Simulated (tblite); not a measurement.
# Geometry relaxation, with input and output: C$_{2}$H$_{8}$O$_{3}$SSi

The run: geometry relaxation of C$_{2}$H$_{8}$O$_{3}$SSi, SMILES CS(=O)(=O)CO[SiH3]. Method and program: GFN2-xTB geometry optimisation, gas phase (tblite 0.8.0).

It belongs to a series of runs on one base structure; here: constitutional isomer.

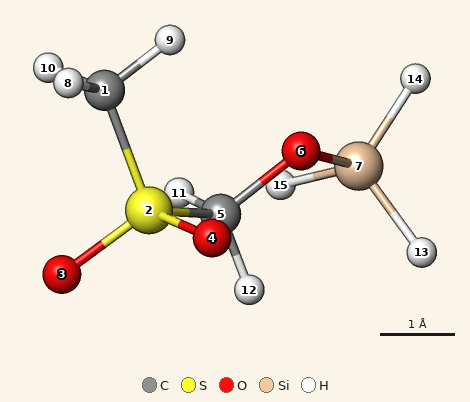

*The input geometry (ball-and-stick view, seen at a tilt; atoms are numbered from 1 in the order of the input).*

Bond lengths as drawn: C–H 1.11 to 1.13 Å, C–O 1.40 Å, C–S 1.77 Å, H–Si 1.46 to 1.48 Å, O–S 1.48 to 1.49 Å and O–Si 1.72 Å.

### Input
```
{"job": {"kind": "relax", "xc": "GFN2-xTB", "basis": "xTB"}, "charge": 0, "multiplicity": 1}
C     -2.328800     0.372900     0.018000
S     -1.254600    -0.909300    -0.571600
O     -1.729600    -1.277800    -1.931300
O     -1.304600    -2.020700     0.398000
C      0.418600    -0.343100    -0.671400
O      0.901200     0.091100     0.568000
Si     2.514500     0.600900     0.235200
H     -3.354600     0.009900     0.230900
H     -1.875300     0.759500     0.975900
H     -2.449100     1.197400    -0.728900
H      0.546500     0.517500    -1.368700
H      1.112200    -1.142100    -1.044500
H      3.343400    -0.609000     0.282400
H      2.952700     1.594800     1.216600
H      2.503100     1.165700    -1.136100
```

The first line tells a small driver script what to run in tblite; the rest is the geometry in Å.

Hardware: 1 CPU thread, shared host.

Command:
```bash
OMP_NUM_THREADS=1 python <driver script> task.json out
```

### The program's output
```
step      E/eV     max force
  0    -694.54492    4.252
  1    -694.87074    1.265
  2    -694.94471    0.795
  3    -695.00740    0.696
  4    -695.05704    0.730
  5    -695.13287    0.788
  6    -695.17411    0.730
  7    -695.20237    0.620
  8    -695.21995    0.416
  9    -695.23379    0.350
 10    -695.24708    0.407
 11    -695.26456    0.429
 12    -695.28866    0.457
 13    -695.31456    0.414
 14    -695.33169    0.346
 15    -695.34054    0.289
 16    -695.34963    0.279
 17    -695.36017    0.303
 18    -695.36958    0.236
 19    -695.37727    0.209
 20    -695.38389    0.229
 21    -695.39039    0.229
 22    -695.39768    0.227
 23    -695.40553    0.237
 24    -695.41352    0.243
 25    -695.42179    0.228
 26    -695.43017    0.190
 27    -695.43736    0.162
 28    -695.44348    0.171
 29    -695.44937    0.206
 30    -695.45343    0.243
 31    -695.45635    0.151
 32    -695.45914    0.113
 33    -695.46273    0.100
 34    -695.46573    0.141
 35    -695.46975    0.161
 36    -695.47227    0.134
 37    -695.47384    0.105
 38    -695.47517    0.109
 39    -695.47746    0.117
 40    -695.48056    0.146
 41    -695.48346    0.122
 42    -695.48564    0.114
 43    -695.48740    0.100
 44    -695.48892    0.105
 45    -695.49029    0.108
 46    -695.49145    0.087
 47    -695.49236    0.064
 48    -695.49306    0.077
 49    -695.49376    0.084
 50    -695.49467    0.079
 51    -695.49567    0.072
 52    -695.49653    0.074
 53    -695.49705    0.060
 54    -695.49737    0.052
 55    -695.49767    0.046
 56    -695.49794    0.035
 57    -695.49812    0.033
 58    -695.49824    0.031
 59    -695.49838    0.034
 60    -695.49858    0.041
 61    -695.49885    0.041
 62    -695.49916    0.041
 63    -695.49953    0.070
 64    -695.50009    0.095
 65    -695.50106    0.105
 66    -695.50254    0.107
 67    -695.50424    0.123
 68    -695.50601    0.132
 69    -695.50878    0.216
 70    -695.51050    0.209
 71    -695.51421    0.152
 72    -695.51802    0.135
 73    -695.52097    0.183
 74    -695.52327    0.136
 75    -695.52629    0.147
 76    -695.53111    0.281
 77    -695.53477    0.279
 78    -695.54378    0.229
 79    -695.54675    0.350
 80    -695.55496    0.159
 81    -695.55801    0.223
 82    -695.56299    0.202
 83    -695.56872    0.179
 84    -695.57221    0.260
 85    -695.56970    0.400
 86    -695.58169    0.193
 87    -695.58560    0.223
 88    -695.59031    0.135
 89    -695.59347    0.146
 90    -695.59549    0.131
 91    -695.59725    0.124
 92    -695.59913    0.121
 93    -695.60207    0.132
 94    -695.60459    0.149
 95    -695.60709    0.098
 96    -695.60842    0.087
 97    -695.60941    0.085
 98    -695.61114    0.088
 99    -695.61346    0.110
100    -695.61637    0.125
101    -695.61954    0.169
102    -695.62343    0.142
103    -695.62742    0.163
104    -695.63003    0.119
105    -695.63143    0.218
106    -695.63408    0.090
107    -695.63621    0.078
108    -695.63880    0.095
109    -695.63999    0.101
110    -695.64104    0.091
111    -695.64249    0.086
112    -695.64496    0.149
113    -695.64632    0.169
114    -695.64866    0.103
115    -695.65016    0.086
116    -695.65258    0.151
117    -695.65403    0.133
118    -695.65656    0.154
119    -695.66032    0.181
120    -695.66300    0.214
121    -695.66655    0.316
122    -695.67423    0.457
123    -695.67986    0.247
124    -695.68290    0.309
125    -695.68860    0.169
126    -695.68999    0.376
127    -695.69415    0.176
128    -695.69696    0.109
129    -695.70142    0.116
130    -695.70477    0.169
131    -695.70669    0.125
132    -695.70851    0.134
133    -695.71129    0.127
134    -695.71319    0.112
135    -695.71598    0.108
136    -695.71793    0.087
137    -695.71963    0.071
138    -695.72047    0.059
139    -695.72103    0.058
140    -695.72151    0.056
141    -695.72191    0.042
142    -695.72215    0.035
143    -695.72231    0.024
144    -695.72245    0.023
145    -695.72254    0.021
146    -695.72261    0.017
147    -695.72266    0.014
148    -695.72271    0.017
149    -695.72277    0.020
150    -695.72284    0.024
151    -695.72294    0.023
152    -695.72305    0.021
153    -695.72314    0.019
154    -695.72324    0.025
155    -695.72336    0.032
156    -695.72354    0.029
157    -695.72371    0.025
158    -695.72383    0.022
159    -695.72389    0.024
160    -695.72393    0.022
161    -695.72398    0.013
162    -695.72401    0.014
163    -695.72403    0.012
164    -695.72405    0.013
165    -695.72408    0.011
166    -695.72409    0.011
167    -695.72410    0.008
```

### Trajectory as extended XYZ (Å, eV, eV/Å), 7 of the 168 frames kept, from step=0 to step=167
```
15
Properties=species:S:1:pos:R:3:forces:R:3 step=0 energy=-694.54492
C    -2.3288    0.3729    0.0180   -0.4990   1.9080   0.9420
S    -1.2546   -0.9093   -0.5716   -1.9820  -3.6700  -0.8250
O    -1.7296   -1.2778   -1.9313    1.0440   0.8130   1.8280
O    -1.3046   -2.0207    0.3980    0.1980   1.6520  -1.1440
C     0.4186   -0.3431   -0.6714    1.8480   0.7980  -0.3370
O     0.9012    0.0911    0.5680    1.3100   0.6310  -0.8570
Si    2.5145    0.6009    0.2352   -0.4140  -0.2230   0.8230
H    -3.3546    0.0099    0.2309    0.8790  -0.1630  -0.1370
H    -1.8753    0.7595    0.9759   -0.5010  -0.3480  -1.0590
H    -2.4491    1.1974   -0.7289    0.4200  -0.7770   0.6000
H     0.5465    0.5175   -1.3687   -0.8630  -0.7030  -0.0700
H     1.1122   -1.1421   -1.0445   -1.0940   0.1390   0.0430
H     3.3434   -0.6090    0.2824   -0.1070   0.1170  -0.0740
H     2.9527    1.5948    1.2166   -0.3690  -0.1980  -0.0780
H     2.5031    1.1657   -1.1361    0.1310   0.0250   0.3440
15
Properties=species:S:1:pos:R:3:forces:R:3 step=28 energy=-695.44348
C    -2.2313    0.4344    0.1163    0.0010   0.0680  -0.0140
S    -1.2992   -0.9861   -0.4989   -0.0720  -0.1470   0.0480
O    -1.9295   -1.4494   -1.7067    0.0590   0.0460  -0.0680
O    -1.1682   -1.9324    0.5715    0.1320   0.0300   0.0290
C     0.3672   -0.3624   -1.0013   -0.0780  -0.0950  -0.0040
O     0.9653    0.3120    0.0279   -0.0480   0.0450  -0.0300
Si    2.5443    0.6424    0.3103    0.0670  -0.0380  -0.0970
H    -3.2358    0.0907    0.3266    0.0060  -0.0780   0.0540
H    -1.7486    0.7906    1.0133    0.0530   0.0440   0.0380
H    -2.2626    1.1824   -0.6599    0.0760   0.1060  -0.0740
H     0.1892    0.2561   -1.8838    0.0090   0.1000   0.0420
H     0.8997   -1.2652   -1.3023    0.0870  -0.0490   0.0060
H     3.3792   -0.5593    0.3618   -0.1280  -0.0430   0.0660
H     2.3990    1.3830    1.5459   -0.0670  -0.0320   0.0870
H     3.1269    1.4713   -0.7485   -0.0970   0.0420  -0.0820
15
Properties=species:S:1:pos:R:3:forces:R:3 step=56 energy=-695.49794
C    -2.0548    0.4625    0.1338    0.0020  -0.0020   0.0160
S    -1.2357   -1.0289   -0.4808    0.0160  -0.0080  -0.0150
O    -2.0078   -1.5793   -1.5629    0.0020   0.0000  -0.0060
O    -0.9245   -1.8919    0.6226   -0.0150   0.0250  -0.0090
C     0.3324   -0.3588   -1.1643    0.0140  -0.0110  -0.0070
O     0.8379    0.4416   -0.1747   -0.0060  -0.0010  -0.0240
Si    2.3715    0.6358    0.3551    0.0000   0.0020  -0.0200
H    -3.0558    0.1854    0.4359   -0.0160  -0.0100   0.0120
H    -1.4802    0.8289    0.9721    0.0130   0.0110   0.0180
H    -2.0815    1.1806   -0.6745   -0.0230  -0.0130  -0.0040
H     0.0777    0.2042   -2.0654    0.0070   0.0040   0.0070
H     0.9712   -1.2071   -1.4159    0.0050   0.0150   0.0000
H     3.0712   -0.6438    0.4286   -0.0010  -0.0160   0.0090
H     2.0865    1.2595    1.6340   -0.0060   0.0250   0.0240
H     3.0873    1.5193   -0.5711    0.0080  -0.0210  -0.0020
15
Properties=species:S:1:pos:R:3:forces:R:3 step=84 energy=-695.57221
C    -1.8989    0.3945    0.2631   -0.0040   0.1640   0.0510
S    -1.0345   -0.9646   -0.5559    0.0700   0.2480   0.0340
O    -1.9287   -1.5879   -1.4897   -0.0430  -0.1590  -0.0920
O    -0.4144   -1.7816    0.4477    0.0130  -0.1590   0.1000
C     0.3402   -0.1582   -1.4805    0.0380  -0.0220   0.0090
O     0.9058    0.7665   -0.6490   -0.0530  -0.0260   0.0260
Si    2.0675    0.5377    0.4866    0.2040  -0.1200   0.0110
H    -2.5308   -0.0079    1.0477    0.0530  -0.0430  -0.1040
H    -1.1361    1.0372    0.6901   -0.1170   0.0000  -0.0760
H    -2.4909    0.8975   -0.4932    0.0640   0.0100   0.0970
H    -0.0424    0.3062   -2.3919   -0.0620  -0.0080   0.1150
H     1.0013   -0.9922   -1.7202    0.0620   0.0290  -0.1210
H     2.0842   -0.8051    1.0603   -0.0750   0.1060  -0.0140
H     1.7050    1.5958    1.4259   -0.0090  -0.0250  -0.0840
H     3.3683    0.7701   -0.1688   -0.1410   0.0050   0.0480
15
Properties=species:S:1:pos:R:3:forces:R:3 step=111 energy=-695.64249
C    -1.8893    0.3064    0.2403   -0.0850  -0.0060   0.0110
S    -0.9423   -0.9733   -0.6287    0.0280   0.0620   0.0520
O    -1.7886   -1.6340   -1.5843   -0.0240   0.0310  -0.0500
O    -0.2662   -1.8000    0.3328    0.0290   0.0330   0.0320
C     0.3268    0.0205   -1.5039    0.0410   0.0110  -0.0130
O     0.9234    0.8108   -0.5666    0.0430   0.0400  -0.0070
Si    2.0310    0.4424    0.5871   -0.0440   0.0110   0.0010
H    -2.2978   -0.1298    1.1443    0.0210   0.0330  -0.0470
H    -1.2091    1.1169    0.4732   -0.0070  -0.0800   0.0310
H    -2.6777    0.6370   -0.4241    0.0090  -0.0330   0.0200
H    -0.1857    0.6388   -2.2450   -0.0090  -0.0780   0.0210
H     1.0064   -0.6835   -1.9902    0.0110   0.0230   0.0100
H     1.6086   -0.5262    1.5866   -0.0350  -0.0070  -0.0160
H     2.1009    1.8001    1.1241    0.0350  -0.0500  -0.0430
H     3.2552   -0.0182   -0.0733   -0.0120   0.0100  -0.0030
15
Properties=species:S:1:pos:R:3:forces:R:3 step=139 energy=-695.72103
C    -1.8890    0.1965    0.2401    0.0210   0.0020  -0.0190
S    -0.7429   -0.8953   -0.6431   -0.0210   0.0290  -0.0230
O    -1.5027   -1.7232   -1.5372    0.0130  -0.0450  -0.0340
O     0.1079   -1.5575    0.3127   -0.0090  -0.0450   0.0080
C     0.3429    0.2312   -1.5851    0.0050   0.0250  -0.0080
O     1.1209    0.9069   -0.7041   -0.0100  -0.0170  -0.0260
Si    1.8671    0.3095    0.6405   -0.0030   0.0150   0.0050
H    -2.2885   -0.3448    1.0884    0.0200   0.0110   0.0090
H    -1.3263    1.0630    0.5610   -0.0050   0.0090   0.0450
H    -2.6786    0.4642   -0.4493   -0.0020   0.0130  -0.0010
H    -0.2938    0.9109   -2.1575    0.0220  -0.0190   0.0180
H     0.9203   -0.4077   -2.2616   -0.0160  -0.0020   0.0040
H     0.9810    0.2574    1.7986    0.0210  -0.0050   0.0190
H     2.7257    1.4863    0.7809    0.0040   0.0100  -0.0070
H     2.6516   -0.8894    0.3881   -0.0410   0.0210   0.0100
15
Properties=species:S:1:pos:R:3:forces:R:3 step=167 energy=-695.72410
C    -1.8623    0.1999    0.2513    0.0000  -0.0060   0.0000
S    -0.7474   -0.9057   -0.6545    0.0030  -0.0020   0.0020
O    -1.5222   -1.7159   -1.5530    0.0020   0.0000   0.0020
O     0.0964   -1.5896    0.2924    0.0000   0.0010   0.0010
C     0.3464    0.2102   -1.5983   -0.0010   0.0000   0.0000
O     1.1144    0.9009   -0.7200    0.0020  -0.0010  -0.0010
Si    1.8471    0.3360    0.6439   -0.0020   0.0010  -0.0040
H    -2.2809   -0.3560    1.0808   -0.0020   0.0020   0.0020
H    -1.2761    1.0362    0.6093   -0.0010  -0.0020   0.0000
H    -2.6401    0.5167   -0.4305   -0.0010   0.0070  -0.0040
H    -0.2850    0.8798   -2.1859   -0.0020   0.0050  -0.0010
H     0.9301   -0.4379   -2.2600    0.0020  -0.0010   0.0010
H     0.9544    0.2747    1.7971   -0.0010  -0.0020   0.0030
H     2.6890    1.5251    0.7768   -0.0010   0.0020  -0.0010
H     2.6318   -0.8664    0.4231    0.0020  -0.0020  -0.0010
```

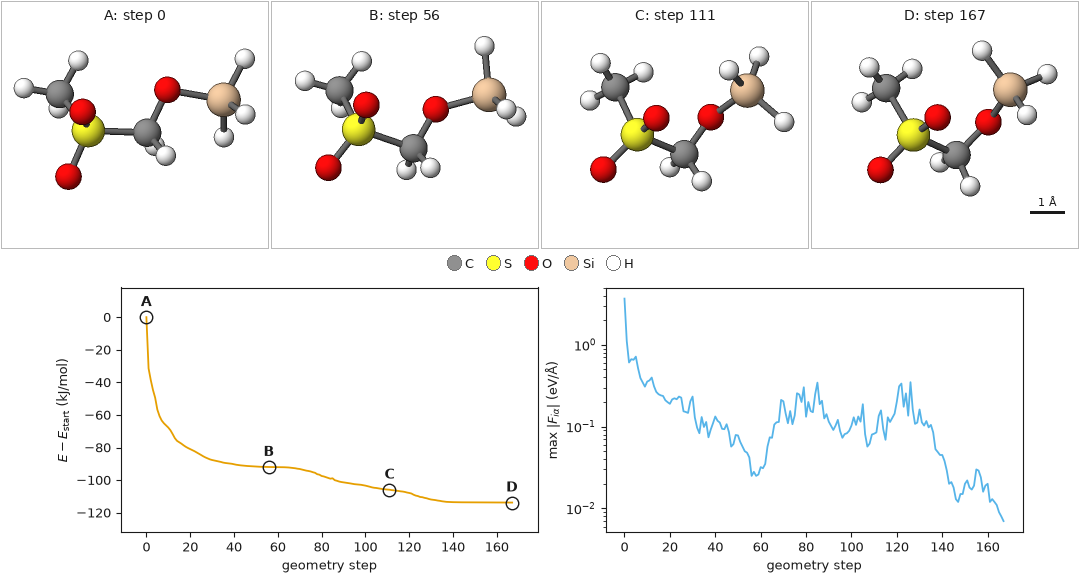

*Frames of the relaxation (ball-and-stick view, seen at a tilt) above the curves, on which the letters mark them (steps are counted from 0).*

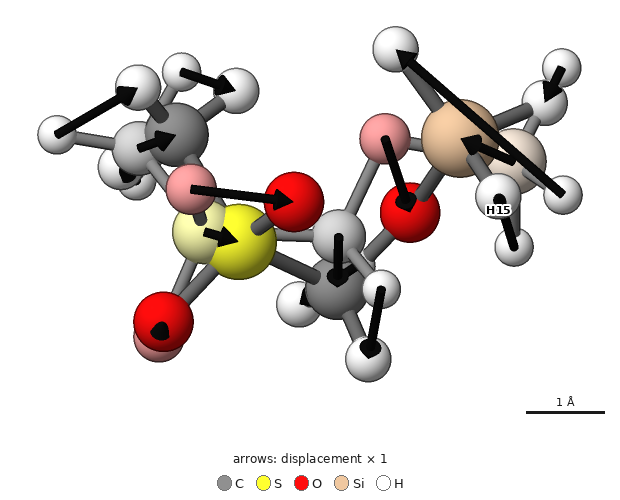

*Start (faint) and end (solid) with the displacements as black arrows, at true length (ball-and-stick view, seen at a tilt). The two geometries are laid on each other by the best rigid fit.*

The largest move after the best rigid fit is that of H13, 2.90 Å. Largest moves by element: H 2.90 Å, O 1.48 Å, C 1.10 Å, Si 0.88 Å, S 0.47 Å. Among the contacts that change: O6–Si7 1.724 → 1.648 Å, S2–C5 1.769 → 1.825 Å, S2–O3 1.487 → 1.437 Å, C1–H9 1.128 → 1.082 Å. Among the angles that change: C5–O6–Si7 104.1° → 127.8°, O6–Si7–H14 110.6° → 93.0°, O6–Si7–H13 106.2° → 113.3°. The energy falls by 113.8 kJ/mol in 167 geometry steps. Largest force component: 3.7 eV/Å at the start, 0.007 eV/Å at the end. (Atoms are counted from 1 in the order of the input.)

### Summary

- outcome: converged
- total energy: −695.7241 eV
- wall time: 1.9 s
- peak memory: 0.18 GiB

Hardware used: one thread of Arm Neoverse N1. The machine was shared with other jobs.
